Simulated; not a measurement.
## Electronic structure of CmAs in real space

```xyz
2
Lattice="0.0000 2.9849 2.9849 2.9849 0.0000 2.9849 2.9849 2.9849 0.0000" Properties=species:S:1:pos:R:3 pbc="T T T"
Cm    2.9849    2.9849    2.9849
As    0.0000    0.0000    0.0000
```

Space group Fm-3m; started from the rocksalt prototype; changed on purpose from its base cell (volume × 1.040); computed pressure about −2 GPa in this cell; the SCF solution may not be the lowest one; no Hubbard U on the f states.

Theory: DFT PBE, spin-orbit coupling, plane waves, PAW.

The density is the valence pseudo-density of a PAW calculation; it isn't the true density close to the nuclei.

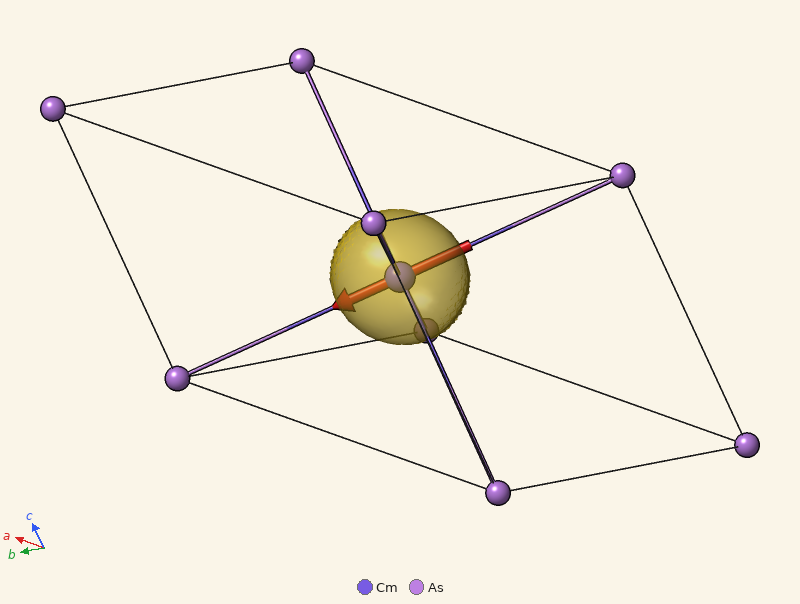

Figure 1. Isosurface of the size of the magnetisation density at 0.6 e/Å³ (yellow), with the spin moments of the magnetic sites as arrows; seen at an oblique angle.

### Describe the magnetic structure.

Spin moments: Cm 5.8 μB. There is one magnetic site in the cell, along [1 1 −1] of the cell.

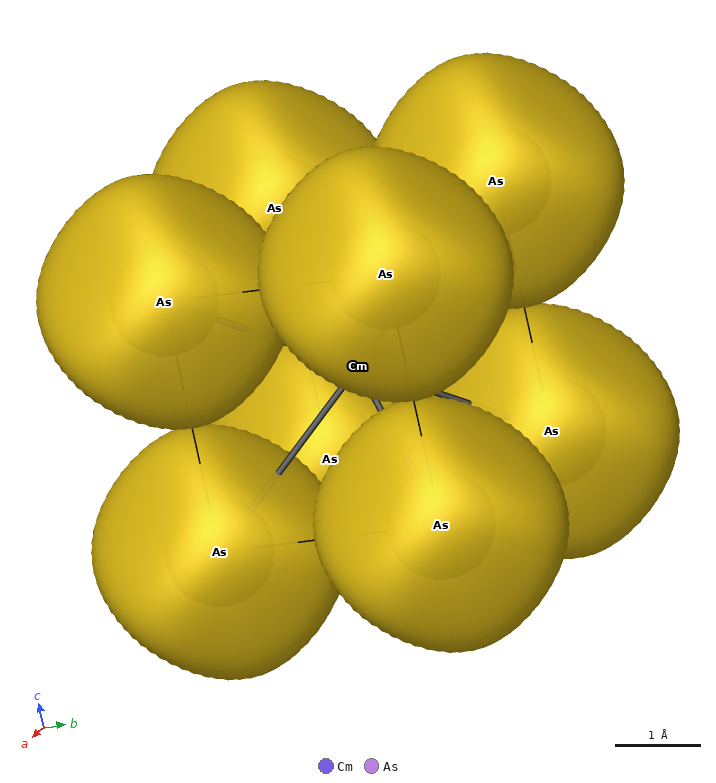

Figure 2. Isosurface of the ELF at 0.55 (yellow), seen slightly off an axis. Core shells and regions of very low density are left out. Sticks mark near contacts.

### Identify the bonds, lone pairs and shells in this picture.

The ELF exceeds this value in one region wrapped around As (its valence shell), counted in one cell of 2 atoms. Regions shared between cells count once.


Cm–As (2.98 Å): the ELF is about 0.25 at the midpoint.

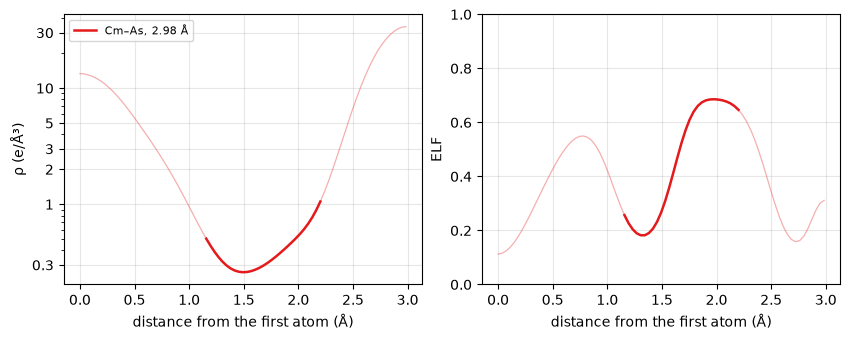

Figure 3. Valence pseudo-density and ELF along straight lines between neighbouring atoms. Thin, pale parts lie inside the atomic spheres.

### What can be read from the curves?

Cm–As (2.98 Å): the density is about 0.26 e/Å³ at the midpoint; the ELF is about 0.25 at the midpoint.

A run of the PBE single point with spin-orbit coupling behind this (2 atoms in its input) needed 43 s of wall time on 4 threads of Arm Neoverse V1, with a peak memory of 0.91 GiB. The command was `dft run input.yaml --threads 4 --pin off --max-ram 8192MiB --backend cpu --events-out ev --progress --plain --runs-dir out`. The host was shared with other jobs. The program was a development build.
